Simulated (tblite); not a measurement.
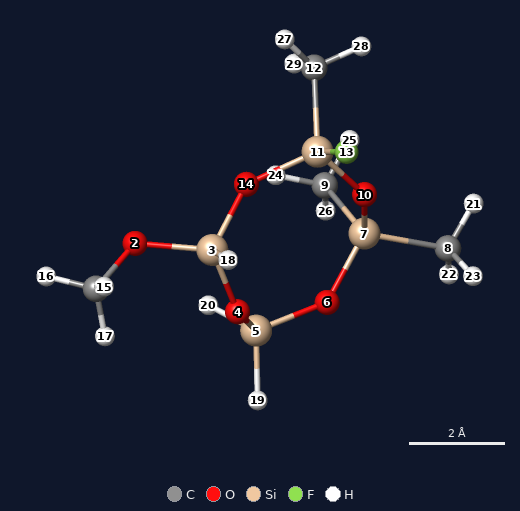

The starting structure (ball-and-stick view, seen at an oblique angle; atoms are numbered from 1 in the order of the input).

Run report: C$_{4}$H$_{15}$FO$_{5}$Si$_{4}$, geometry relaxation (part 1 of 2)

- system: C$_{4}$H$_{15}$FO$_{5}$Si$_{4}$
- method: GFN2-xTB geometry optimisation, gas phase (tblite 0.8.0)

The run did not end well.

The input
```
{"job": {"xc": "GFN2-xTB", "basis": "xTB", "kind": "relax"}, "charge": 0, "multiplicity": 1}
C      4.361400    -1.749000     0.909400
O      3.195500    -0.979900     1.219400
Si     2.365300    -0.282200    -0.012700
O      1.571200    -1.433900    -0.887700
Si     0.165600    -2.302100    -0.834900
O     -1.116700    -1.363400    -1.313600
Si    -1.966400    -0.016600    -0.832900
C     -3.386100     0.283300    -2.015900
C     -2.705500    -0.281100     0.878200
O     -0.952400     1.293700    -0.837500
Si     0.257300     1.986000     0.052700
C     -0.410900     3.021300     1.441500
F      1.073000     2.969600    -0.906200
O      1.305400     0.826500     0.590900
H      5.113800    -1.120100     0.426300
H      4.773100    -2.128300     1.856500
H      4.102600    -2.602300     0.281400
H      3.329900     0.391800    -0.898600
H      0.278300    -3.452400    -1.756400
H     -0.076600    -2.810600     0.531600
H     -3.965700     1.170300    -1.719000
H     -4.070700    -0.577600    -2.030900
H     -3.010400     0.443200    -3.022800
H     -1.935500    -0.471500     1.618700
H     -3.273400     0.610800     1.191800
H     -3.400100    -1.136300     0.879800
H      0.404800     3.517400     1.989500
H     -1.074400     3.805700     1.063700
H     -0.972300     2.415600     2.148600
```

The first line tells a small driver script what to run in tblite; the rest is the geometry in Å.

Run as:
```bash
OMP_NUM_THREADS=1 python <driver script> task.json out
```

Output
```
step      E/eV     max force
  0   -1326.07996    1.842
  1   -1326.19369    0.565
  2   -1326.24890    0.497
  3   -1326.29458    0.489
  4   -1326.32551    0.389
  5   -1326.35121    0.442
  6   -1326.38396    0.411
  7   -1326.42115    0.518
  8   -1326.44634    0.376
  9   -1326.45933    0.245
 10   -1326.46856    0.204
 11   -1326.47759    0.233
 12   -1326.48715    0.242
 13   -1326.49586    0.198
 14   -1326.50375    0.184
 15   -1326.51182    0.206
 16   -1326.52119    0.232
 17   -1326.53044    0.175
 18   -1326.53740    0.172
 19   -1326.54209    0.131
 20   -1326.54579    0.121
 21   -1326.54960    0.115
 22   -1326.55423    0.145
 23   -1326.55948    0.151
 24   -1326.56409    0.160
 25   -1326.56735    0.113
 26   -1326.56956    0.081
 27   -1326.57146    0.089
 28   -1326.57383    0.112
 29   -1326.57669    0.121
 30   -1326.57961    0.101
 31   -1326.58230    0.086
 32   -1326.58471    0.090
 33   -1326.58700    0.089
 34   -1326.58932    0.106
 35   -1326.59130    0.111
 36   -1326.59270    0.114
 37   -1326.59374    0.095
 38   -1326.59476    0.073
 39   -1326.59596    0.072
 40   -1326.59727    0.085
 41   -1326.59847    0.080
 42   -1326.59945    0.059
 43   -1326.60040    0.065
 44   -1326.60146    0.071
 45   -1326.60250    0.076
 46   -1326.60331    0.060
 47   -1326.60388    0.055
 48   -1326.60437    0.055
 49   -1326.60486    0.059
 50   -1326.60531    0.038
 51   -1326.60531    0.038
 52   -1326.60547    0.031
 53   -1326.60584    0.039
 54   -1326.60603    0.045
 55   -1326.60633    0.031
 56   -1326.60656    0.031
 57   -1326.60682    0.030
 58   -1326.60710    0.045
 59   -1326.60738    0.039
 60   -1326.60760    0.027
 61   -1326.60779    0.029
 62   -1326.60800    0.039
 63   -1326.60823    0.044
 64   -1326.60846    0.038
 65   -1326.60867    0.033
 66   -1326.60887    0.035
 67   -1326.60912    0.040
 68   -1326.60943    0.040
 69   -1326.60975    0.031
 70   -1326.61002    0.031
 71   -1326.61024    0.033
 72   -1326.61045    0.033
 73   -1326.61070    0.031
 74   -1326.61094    0.031
 75   -1326.61114    0.031
 76   -1326.61131    0.027
 77   -1326.61150    0.033
 78   -1326.61177    0.038
 79   -1326.61212    0.047
 80   -1326.61246    0.035
 81   -1326.61270    0.031
 82   -1326.61288    0.026
 83   -1326.61309    0.035
 84   -1326.61335    0.036
 85   -1326.61363    0.030
 86   -1326.61385    0.029
 87   -1326.61403    0.027
 88   -1326.61419    0.030
 89   -1326.61437    0.032
 90   -1326.61454    0.029
 91   -1326.61468    0.024
 92   -1326.61482    0.023
 93   -1326.61496    0.030
 94   -1326.61513    0.035
 95   -1326.61531    0.033
 96   -1326.61552    0.025
 97   -1326.61574    0.028
 98   -1326.61595    0.029
 99   -1326.61615    0.030
100   -1326.61635    0.029
101   -1326.61659    0.033
102   -1326.61684    0.033
103   -1326.61703    0.023
104   -1326.61717    0.022
105   -1326.61729    0.021
106   -1326.61741    0.022
107   -1326.61752    0.022
108   -1326.61761    0.021
109   -1326.61768    0.021
110   -1326.61777    0.026
111   -1326.61786    0.022
112   -1326.61793    0.023
113   -1326.61799    0.019
114   -1326.61804    0.025
115   -1326.61813    0.029
116   -1326.61822    0.023
117   -1326.61832    0.020
118   -1326.61840    0.016
119   -1326.61846    0.015
120   -1326.61851    0.014
121   -1326.61858    0.017
122   -1326.61867    0.020
123   -1326.61876    0.021
124   -1326.61883    0.023
125   -1326.61888    0.018
126   -1326.61893    0.017
127   -1326.61898    0.015
128   -1326.61903    0.015
129   -1326.61907    0.014
130   -1326.61911    0.011
131   -1326.61914    0.014
132   -1326.61918    0.015
133   -1326.61922    0.016
134   -1326.61925    0.012
135   -1326.61928    0.011
136   -1326.61930    0.012
137   -1326.61934    0.011
138   -1326.61937    0.013
139   -1326.61940    0.013
140   -1326.61942    0.012
141   -1326.61945    0.010
142   -1326.61948    0.012
143   -1326.61951    0.011
144   -1326.61953    0.011
145   -1326.61956    0.013
146   -1326.61959    0.013
147   -1326.61963    0.016
148   -1326.61969    0.018
149   -1326.61976    0.020
150   -1326.61983    0.019
151   -1326.61988    0.014
152   -1326.61993    0.014
153   -1326.61999    0.021
154   -1326.62007    0.029
155   -1326.62017    0.029
156   -1326.62025    0.017
157   -1326.62032    0.014
158   -1326.62037    0.016
159   -1326.62044    0.022
160   -1326.62053    0.019
161   -1326.62061    0.020
162   -1326.62067    0.026
163   -1326.62076    0.025
164   -1326.62092    0.027
165   -1326.62102    0.021
166   -1326.62108    0.011
167   -1326.62111    0.009
168   -1326.62113    0.009
169   -1326.62116    0.009
170   -1326.62118    0.009
171   -1326.62121    0.009
172   -1326.62124    0.009
173   -1326.62127    0.012
174   -1326.62130    0.010
175   -1326.62133    0.009
176   -1326.62135    0.011
177   -1326.62139    0.014
178   -1326.62143    0.016
179   -1326.62147    0.016
180   -1326.62152    0.012
181   -1326.62157    0.016
182   -1326.62163    0.016
183   -1326.62170    0.016
184   -1326.62175    0.016
185   -1326.62180    0.014
186   -1326.62184    0.014
187   -1326.62188    0.017
188   -1326.62192    0.016
189   -1326.62195    0.013
190   -1326.62199    0.015
191   -1326.62204    0.017
192   -1326.62209    0.018
193   -1326.62213    0.015
194   -1326.62219    0.014
195   -1326.62225    0.014
196   -1326.62231    0.013
197   -1326.62236    0.014
198   -1326.62239    0.014
199   -1326.62244    0.018
200   -1326.62251    0.018
201   -1326.62262    0.013
202   -1326.62266    0.014
203   -1326.62270    0.013
204   -1326.62273    0.014
205   -1326.62278    0.013
206   -1326.62282    0.012
207   -1326.62285    0.011
208   -1326.62288    0.011
209   -1326.62290    0.011
210   -1326.62291    0.009
211   -1326.62293    0.009
212   -1326.62294    0.008
213   -1326.62296    0.010
214   -1326.62299    0.012
215   -1326.62302    0.013
216   -1326.62308    0.019
217   -1326.62316    0.020
218   -1326.62324    0.018
219   -1326.62330    0.017
220   -1326.62336    0.016
221   -1326.62343    0.020
222   -1326.62351    0.022
223   -1326.62360    0.026
224   -1326.62370    0.019
225   -1326.62379    0.021
226   -1326.62391    0.025
227   -1326.62406    0.022
228   -1326.62427    0.023
229   -1326.62438    0.024
230   -1326.62450    0.023
231   -1326.62460    0.018
232   -1326.62470    0.024
233   -1326.62473    0.033
234   -1326.62483    0.022
235   -1326.62488    0.017
236   -1326.62495    0.013
237   -1326.62502    0.015
238   -1326.62511    0.018
239   -1326.62518    0.019
240   -1326.62523    0.016
241   -1326.62529    0.017
242   -1326.62535    0.017
243   -1326.62542    0.016
244   -1326.62549    0.017
245   -1326.62554    0.022
246   -1326.62562    0.024
247   -1326.62569    0.016
248   -1326.62580    0.017
249   -1326.62588    0.026
250   -1326.62603    0.036
251   -1326.62617    0.033
252   -1326.62633    0.022
253   -1326.62648    0.022
254   -1326.62662    0.031
255   -1326.62679    0.041
256   -1326.62697    0.041
257   -1326.62715    0.032
258   -1326.62731    0.030
259   -1326.62747    0.025
260   -1326.62761    0.023
261   -1326.62780    0.034
262   -1326.62800    0.045
263   -1326.62810    0.038
264   -1326.62835    0.024
265   -1326.62852    0.030
266   -1326.62882    0.036
267   -1326.62899    0.038
268   -1326.62927    0.037
269   -1326.62951    0.030
270   -1326.62970    0.022
271   -1326.62984    0.026
272   -1326.63003    0.027
273   -1326.63021    0.032
274   -1326.63035    0.029
275   -1326.63050    0.039
276   -1326.63070    0.029
277   -1326.63105    0.028
278   -1326.63127    0.034
279   -1326.63154    0.034
280   -1326.63179    0.026
281   -1326.63201    0.022
282   -1326.63222    0.037
283   -1326.63237    0.033
284   -1326.63255    0.026
285   -1326.63269    0.023
286   -1326.63292    0.026
287   -1326.63306    0.027
288   -1326.63316    0.020
289   -1326.63325    0.018
290   -1326.63339    0.024
291   -1326.63356    0.024
292   -1326.63375    0.029
293   -1326.63394    0.030
294   -1326.63416    0.027
295   -1326.63441    0.031
296   -1326.63468    0.029
297   -1326.63491    0.046
298   -1326.63514    0.024
299   -1326.63535    0.033
300   -1326.63555    0.032
301   -1326.63569    0.027
302   -1326.63583    0.019
303   -1326.63593    0.018
304   -1326.63601    0.016
305   -1326.63607    0.013
306   -1326.63613    0.015
307   -1326.63620    0.013
308   -1326.63628    0.017
309   -1326.63637    0.016
310   -1326.63644    0.021
311   -1326.63653    0.022
312   -1326.63665    0.017
313   -1326.63678    0.020
314   -1326.63691    0.019
315   -1326.63700    0.018
316   -1326.63709    0.014
317   -1326.63717    0.017
318   -1326.63726    0.017
319   -1326.63734    0.021
320   -1326.63742    0.021
321   -1326.63750    0.017
322   -1326.63759    0.020
323   -1326.63768    0.018
324   -1326.63775    0.014
325   -1326.63781    0.014
326   -1326.63787    0.014
327   -1326.63794    0.019
328   -1326.63801    0.020
329   -1326.63808    0.015
330   -1326.63813    0.014
331   -1326.63817    0.016
332   -1326.63821    0.015
333   -1326.63825    0.014
334   -1326.63829    0.012
335   -1326.63832    0.013
336   -1326.63837    0.015
337   -1326.63843    0.015
338   -1326.63850    0.016
339   -1326.63858    0.019
340   -1326.63865    0.022
341   -1326.63873    0.020
342   -1326.63882    0.023
343   -1326.63893    0.030
344   -1326.63905    0.026
345   -1326.63915    0.024
346   -1326.63925    0.024
347   -1326.63936    0.021
348   -1326.63948    0.021
349   -1326.63959    0.021
350   -1326.63971    0.022
351   -1326.63981    0.022
352   -1326.63991    0.020
353   -1326.63997    0.015
354   -1326.64003    0.017
355   -1326.64007    0.012
356   -1326.64012    0.014
357   -1326.64016    0.012
358   -1326.64020    0.012
359   -1326.64024    0.011
360   -1326.64028    0.011
361   -1326.64033    0.015
362   -1326.64036    0.013
363   -1326.64039    0.009
364   -1326.64041    0.010
365   -1326.64045    0.012
366   -1326.64048    0.015
367   -1326.64052    0.013
368   -1326.64055    0.011
369   -1326.64059    0.016
370   -1326.64062    0.012
371   -1326.64066    0.013
372   -1326.64069    0.015
373   -1326.64073    0.015
374   -1326.64079    0.021
375   -1326.64087    0.021
376   -1326.64094    0.016
377   -1326.64101    0.017
378   -1326.64109    0.022
379   -1326.64116    0.020
380   -1326.64124    0.016
381   -1326.64131    0.014
382   -1326.64141    0.018
383   -1326.64148    0.022
384   -1326.64164    0.028
385   -1326.64179    0.026
386   -1326.64193    0.020
387   -1326.64202    0.026
388   -1326.64207    0.034
389   -1326.64217    0.028
390   -1326.64230    0.019
391   -1326.64248    0.022
392   -1326.64262    0.029
393   -1326.64277    0.040
394   -1326.64303    0.036
395   -1326.64326    0.036
396   -1326.64348    0.025
397   -1326.64351    0.049
398   -1326.64376    0.021
399   -1326.64385    0.016
400   -1326.64396    0.021
401   -1326.64402    0.018
402   -1326.64413    0.022
403   -1326.64420    0.025
404   -1326.64428    0.020
405   -1326.64438    0.025
406   -1326.64448    0.021
407   -1326.64458    0.016
408   -1326.64465    0.015
409   -1326.64472    0.017
410   -1326.64481    0.020
411   -1326.64490    0.017
412   -1326.64499    0.015
413   -1326.64507    0.016
414   -1326.64516    0.018
415   -1326.64528    0.020
416   -1326.64541    0.024
417   -1326.64552    0.023
418   -1326.64564    0.030
419   -1326.64576    0.031
420   -1326.64595    0.026
421   -1326.64609    0.019
422   -1326.64619    0.017
423   -1326.64628    0.017
424   -1326.64639    0.022
425   -1326.64652    0.023
426   -1326.64664    0.021
427   -1326.64674    0.026
428   -1326.64685    0.028
429   -1326.64696    0.023
430   -1326.64707    0.019
431   -1326.64715    0.018
432   -1326.64721    0.019
433   -1326.64727    0.017
434   -1326.64734    0.014
435   -1326.64739    0.014
436   -1326.64744    0.015
437   -1326.64750    0.016
438   -1326.64756    0.015
439   -1326.64763    0.013
440   -1326.64769    0.015
441   -1326.64774    0.015
442   -1326.64780    0.013
443   -1326.64785    0.012
444   -1326.64790    0.012
445   -1326.64794    0.014
446   -1326.64798    0.013
447   -1326.64802    0.011
448   -1326.64805    0.013
449   -1326.64809    0.014
450   -1326.64812    0.013
451   -1326.64815    0.011
452   -1326.64819    0.010
453   -1326.64822    0.015
454   -1326.64826    0.013
455   -1326.64828    0.009
456   -1326.64831    0.009
457   -1326.64834    0.013
458   -1326.64838    0.016
459   -1326.64841    0.012
460   -1326.64844    0.011
461   -1326.64847    0.013
462   -1326.64851    0.015
463   -1326.64855    0.015
464   -1326.64859    0.014
465   -1326.64863    0.017
466   -1326.64868    0.017
467   -1326.64873    0.022
468   -1326.64880    0.023
469   -1326.64889    0.028
470   -1326.64900    0.034
471   -1326.64912    0.032
472   -1326.64923    0.026
473   -1326.64934    0.025
474   -1326.64943    0.028
475   -1326.64952    0.030
476   -1326.64963    0.030
477   -1326.64976    0.024
478   -1326.64988    0.024
479   -1326.65001    0.027
480   -1326.65017    0.029
481   -1326.65037    0.036
482   -1326.65058    0.040
483   -1326.65076    0.041
484   -1326.65096    0.027
485   -1326.65120    0.025
486   -1326.65145    0.037
487   -1326.65179    0.041
488   -1326.65209    0.043
489   -1326.65235    0.048
490   -1326.65267    0.047
491   -1326.65293    0.028
492   -1326.65335    0.041
493   -1326.65361    0.032
494   -1326.65385    0.023
495   -1326.65405    0.024
496   -1326.65413    0.025
497   -1326.65426    0.022
498   -1326.65445    0.020
499   -1326.65454    0.020
500   -1326.65464    0.024
501   -1326.65475    0.024
502   -1326.65495    0.041
503   -1326.65513    0.040
504   -1326.65538    0.035
505   -1326.65563    0.033
506   -1326.65595    0.047
507   -1326.65637    0.059
508   -1326.65690    0.059
509   -1326.65744    0.066
510   -1326.65739    0.079
511   -1326.65805    0.095
512   -1326.65856    0.052
513   -1326.65890    0.042
514   -1326.65968    0.080
515   -1326.66020    0.051
516   -1326.66100    0.038
517   -1326.66159    0.037
518   -1326.66220    0.048
519   -1326.66275    0.047
520   -1326.66349    0.062
521   -1326.66389    0.071
522   -1326.66466    0.048
523   -1326.66514    0.042
524   -1326.66575    0.045
525   -1326.66643    0.055
526   -1326.66731    0.056
527   -1326.66829    0.057
528   -1326.66918    0.064
529   -1326.67007    0.065
530   -1326.67112    0.106
531   -1326.67171    0.084
532   -1326.67219    0.129
533   -1326.67393    0.102
534   -1326.67473    0.053
535   -1326.67580    0.066
536   -1326.67754    0.085
537   -1326.67878    0.084
538   -1326.68023    0.083
539   -1326.68171    0.076
540   -1326.68295    0.080
541   -1326.68442    0.063
542   -1326.68618    0.064
543   -1326.68744    0.075
544   -1326.68913    0.085
545   -1326.69076    0.090
546   -1326.69214    0.069
547   -1326.69260    0.075
548   -1326.69383    0.065
549   -1326.69463    0.057
550   -1326.69636    0.045
551   -1326.69719    0.051
```

Trajectory as extended XYZ (Å, eV, eV/Å), 12 frames, from step=0 to step=551
```
29
Properties=species:S:1:pos:R:3:forces:R:3 step=0 energy=-1326.07996
C     4.3614   -1.7490    0.9094   -0.4010   0.1870   0.6680
O     3.1955   -0.9799    1.2194    0.1780  -0.0030  -0.6680
Si    2.3653   -0.2822   -0.0127   -0.3690   0.1330  -0.0980
O     1.5712   -1.4339   -0.8877   -0.3850   0.0470   0.4680
Si    0.1656   -2.3021   -0.8349   -0.1550   0.5430  -0.1110
O    -1.1167   -1.3634   -1.3136    0.4630   0.0250   0.5760
Si   -1.9664   -0.0166   -0.8329    0.9800  -0.3510  -0.1310
C    -3.3861    0.2833   -2.0159   -0.4860   0.1180  -0.3430
C    -2.7055   -0.2811    0.8782   -0.4990   0.0070   0.4020
O    -0.9524    1.2937   -0.8375    0.5920   0.1450   0.5600
Si    0.2573    1.9860    0.0527   -0.0890  -1.7940  -0.4100
C    -0.4109    3.0213    1.4415   -0.0120   0.4810   0.6570
F     1.0730    2.9696   -0.9062    0.0840  -0.0430  -0.3620
O     1.3054    0.8265    0.5909    0.0310   0.0940  -0.4720
H     5.1138   -1.1201    0.4263   -0.1550  -0.1370  -0.0400
H     4.7731   -2.1283    1.8565   -0.1880   0.1790  -0.1950
H     4.1026   -2.6023    0.2814    0.0070   0.1510  -0.0960
H     3.3299    0.3918   -0.8986   -0.3990  -0.2040   0.0360
H     0.2783   -3.4524   -1.7564    0.0430   0.5770   0.0120
H    -0.0766   -2.8106    0.5316    0.0210   0.2240  -0.1980
H    -3.9657    1.1703   -1.7190    0.2670  -0.4090  -0.1760
H    -4.0707   -0.5776   -2.0309    0.3270   0.4130  -0.0390
H    -3.0104    0.4432   -3.0228   -0.2060   0.0070  -0.0270
H    -1.9355   -0.4715    1.6187   -0.0470  -0.0010   0.0750
H    -3.2734    0.6108    1.1918    0.2560  -0.4630  -0.0610
H    -3.4001   -1.1363    0.8798    0.3210   0.4030   0.0610
H     0.4048    3.5174    1.9895   -0.3760  -0.2200  -0.1990
H    -1.0744    3.8057    1.0637    0.1770  -0.2500   0.0850
H    -0.9723    2.4156    2.1486    0.0180   0.1410   0.0260
29
Properties=species:S:1:pos:R:3:forces:R:3 step=50 energy=-1326.60531
C     4.2278   -1.6474    0.9903    0.0130  -0.0110   0.0090
O     3.2971   -0.6062    1.0302    0.0170  -0.0100  -0.0180
Si    2.3191   -0.1955   -0.1833   -0.0150  -0.0060   0.0100
O     1.5064   -1.4927   -0.7062   -0.0140  -0.0010  -0.0150
Si    0.1486   -2.3553   -0.8555   -0.0230   0.0210   0.0070
O    -1.1571   -1.4274   -1.0843   -0.0050   0.0020   0.0050
Si   -1.9938   -0.0809   -0.7116    0.0280   0.0040  -0.0130
C    -3.2151    0.2757   -2.1132   -0.0110  -0.0050  -0.0110
C    -2.7137   -0.2921    1.0334   -0.0090  -0.0020   0.0060
O    -0.9884    1.2099   -0.6974    0.0140   0.0010   0.0110
Si    0.2338    1.9270    0.0572   -0.0030  -0.0080  -0.0030
C    -0.3268    2.9752    1.5156    0.0050   0.0070   0.0130
F     0.8740    2.8397   -1.1044    0.0110   0.0000  -0.0070
O     1.3778    0.9006    0.5331    0.0090   0.0260  -0.0060
H     5.1520   -1.3064    0.5189    0.0020   0.0160  -0.0010
H     4.4378   -1.9534    2.0152    0.0090   0.0000   0.0110
H     3.8436   -2.4990    0.4257   -0.0250   0.0100   0.0100
H     2.9747    0.3202   -1.3704    0.0290   0.0250  -0.0010
H     0.3123   -3.1089   -2.0902   -0.0040   0.0090  -0.0040
H    -0.0332   -3.1105    0.3823   -0.0230  -0.0130  -0.0170
H    -3.7830    1.1770   -1.9068   -0.0070  -0.0160   0.0130
H    -3.9186   -0.5381   -2.2494    0.0010  -0.0100   0.0120
H    -2.6972    0.4283   -3.0553    0.0130  -0.0180   0.0050
H    -1.9098   -0.4484    1.7484    0.0020  -0.0060   0.0060
H    -3.2677    0.5859    1.3508   -0.0170  -0.0010  -0.0150
H    -3.3803   -1.1461    1.0972   -0.0150   0.0010  -0.0030
H     0.5137    3.4474    2.0123    0.0170  -0.0060  -0.0060
H    -0.9923    3.7613    1.1732   -0.0010  -0.0110   0.0000
H    -0.8616    2.3881    2.2550    0.0010   0.0000   0.0030
```

The GFN2-xTB geometry optimisation behind this (29 atoms in its input) lasted 11 s of wall time on one thread of Arm Neoverse V1. The host was shared with other jobs.
